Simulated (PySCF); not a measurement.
**NMR shielding calculation of C3H8N2Si2**

C3H8N2Si2, computed with GIAO PBE0/pcSseg-1 NMR shielding, non-relativistic, gas phase (PySCF 2.14.0).

The geometry comes from this level: GFN2-xTB. Figures and captions count atoms from 1; the log counts them from 0 in places.

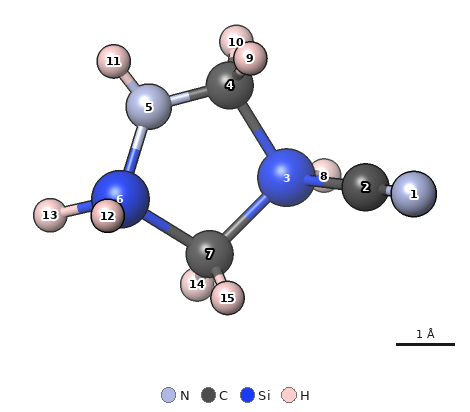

**Figure 1.** The structure (ball-and-stick view, seen at a tilt; atoms are numbered from 1 in the order of the input). Bond lengths as drawn: C–H 1.09 to 1.10 Å, C–N 1.15 to 1.45 Å, C–Si 1.87 to 1.91 Å, H–N 1.01 Å, H–Si 1.46 to 1.47 Å and N–Si 1.71 Å.

The input
```
{"job": {"kind": "nmr", "xc": "PBE0", "basis": "pcSseg-1", "pop": false}, "charge": 0, "multiplicity": 1}
N      1.008700     3.498159     0.685320
C      0.813234     2.518478     0.124166
Si     0.514898     0.909493    -0.782546
C     -1.322128     0.428062    -0.539654
N     -1.348727    -0.926878    -0.021762
Si    -0.016324    -1.599071     0.822552
C      1.386022    -0.524963     0.094181
H      0.868172     1.145996    -2.187141
H     -1.828225     1.123651     0.143173
H     -1.875621     0.461687    -1.483600
H     -2.281541    -1.279427     0.124276
H     -0.039573    -1.452290     2.287108
H      0.064393    -3.012511     0.450529
H      1.985149    -1.099308    -0.608151
H      2.067158    -0.183087     0.869637
```

The first line tells a small driver script what to run in PySCF; the rest is the geometry in Å.

Launched with:
```bash
OMP_NUM_THREADS=1 python <driver script> task.json out
```

Log
```
coarse grid: 13592 points
cycle   1  E = -806.9711798033  dE =  6.999e-01  |g| = 5.600e-01  |ddm| = 3.631e+00
cycle   2  E = -806.8509643698  dE =  1.202e-01  |g| = 9.222e-01  |ddm| = 1.142e+00
cycle   3  E = -807.0374525054  dE = -1.865e-01  |g| = 2.083e-01  |ddm| = 7.329e-01
cycle   4  E = -807.0461142309  dE = -8.662e-03  |g| = 5.966e-02  |ddm| = 1.461e-01
cycle   5  E = -807.0468733823  dE = -7.592e-04  |g| = 1.553e-02  |ddm| = 5.782e-02
cycle   6  E = -807.0469245477  dE = -5.117e-05  |g| = 3.886e-03  |ddm| = 1.624e-02
cycle   7  E = -807.0469278476  dE = -3.300e-06  |g| = 1.094e-03  |ddm| = 4.075e-03
final grid: 122440 points
cycle   8  E = -807.0840229401  dE = -2.017e-05  |g| = 7.314e-03  |ddm| = 1.983e-02
cycle   9  E = -807.0840131646  dE =  9.775e-06  |g| = 9.694e-03  |ddm| = 1.459e-02
cycle  10  E = -807.0840358869  dE = -2.272e-05  |g| = 1.119e-03  |ddm| = 8.654e-03
cycle  11  E = -807.0840360959  dE = -2.090e-07  |g| = 5.639e-04  |ddm| = 9.614e-04
cycle  12  E = -807.0840361612  dE = -6.532e-08  |g| = 1.360e-04  |ddm| = 3.781e-04
cycle  13  E = -807.0840361649  dE = -3.702e-09  |g| = 3.615e-05  |ddm| = 1.144e-04
cycle  14  E = -807.0840361652  dE = -2.706e-10  |g| = 1.065e-05  |ddm| = 3.988e-05
```

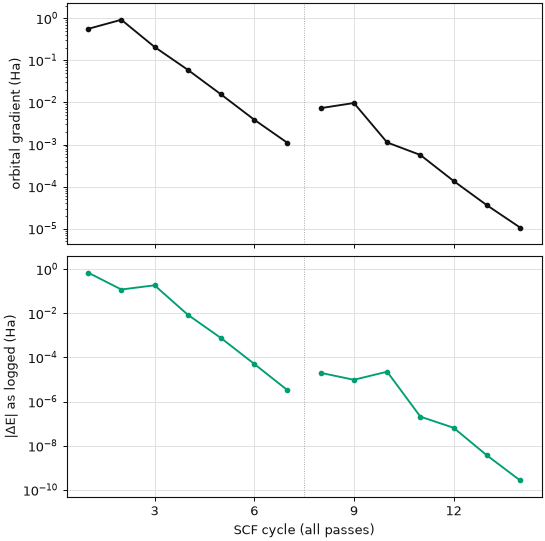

**Figure 2.** Convergence of the self-consistent field: orbital gradient and size of the energy change against the SCF cycle. The dotted line marks the change from a coarse to the final integration grid. The first 7 cycles use a coarse grid, the final grid takes over at cycle 8, and the field converges after 14 cycles in all.

```
converged SCF energy = -807.0840361652

GIAO shielding tensors (ppm)
atom      isotropic    diamagn.    paramagn.     s11        s22        s33       span
  0 N      -96.366     337.601    -433.967   -291.794   -288.300    290.996    582.790
  1 C       60.753     262.532    -201.779    -55.390    -52.280    289.930    345.320
  2 Si     385.014     879.571    -494.557    330.751    385.842    438.449    107.698
  3 C      153.635     249.121     -95.487    132.314    140.779    187.811     55.497
  4 N      249.826     322.121     -72.295    200.354    218.586    330.538    130.184
  5 Si     369.892     880.107    -510.215    310.875    360.878    437.923    127.048
  6 C      197.782     259.216     -61.434    187.005    197.909    208.432     21.427
  7 H       26.963      27.486      -0.523     23.579     24.317     32.994      9.415
  8 H       28.672      30.464      -1.792     23.275     26.994     35.748     12.473
  9 H       28.532      29.358      -0.826     23.104     27.118     35.374     12.270
 10 H       31.884      31.394       0.490     20.944     29.764     44.945     24.001
 11 H       26.537      29.392      -2.854     22.905     24.043     32.664      9.758
 12 H       26.623      28.882      -2.259     22.778     24.131     32.960     10.181
 13 H       31.312      30.500       0.812     25.852     27.467     40.616     14.765
 14 H       31.349      31.223       0.127     26.172     27.844     40.033     13.861
```

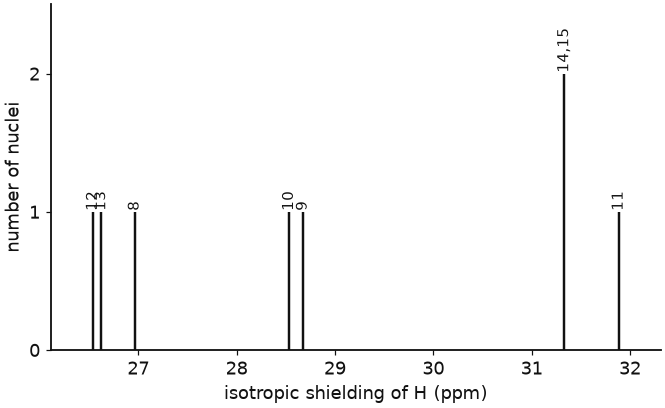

**Figure 3.** Isotropic shieldings of the hydrogen nuclei in this fixed geometry, labelled by atom number; shielding grows to the right, so chemical shift grows to the left. The least shielded is H12 (26.5 ppm), the most shielded H11 (31.9 ppm).

Key numbers

| quantity | value |
| --- | --- |
| outcome | converged |
| total energy | −807.084036 hartree |
| HOMO | −6.99 eV |
| LUMO | −0.49 eV |
| dipole moment | 3.75 D |
| isotropic shielding, N | −96.4 to 249.8 ppm |
| isotropic shielding, C | 60.8 to 197.8 ppm |
| isotropic shielding, Si | 369.9 to 385.0 ppm |
| isotropic shielding, H | 26.5 to 31.9 ppm |
| hardware | 1 CPU thread, shared host |
| wall time | 17 s |
| peak memory | 0.87 GiB |

Hardware used: one thread of Intel Xeon 6975P-C. The machine was shared with other jobs.
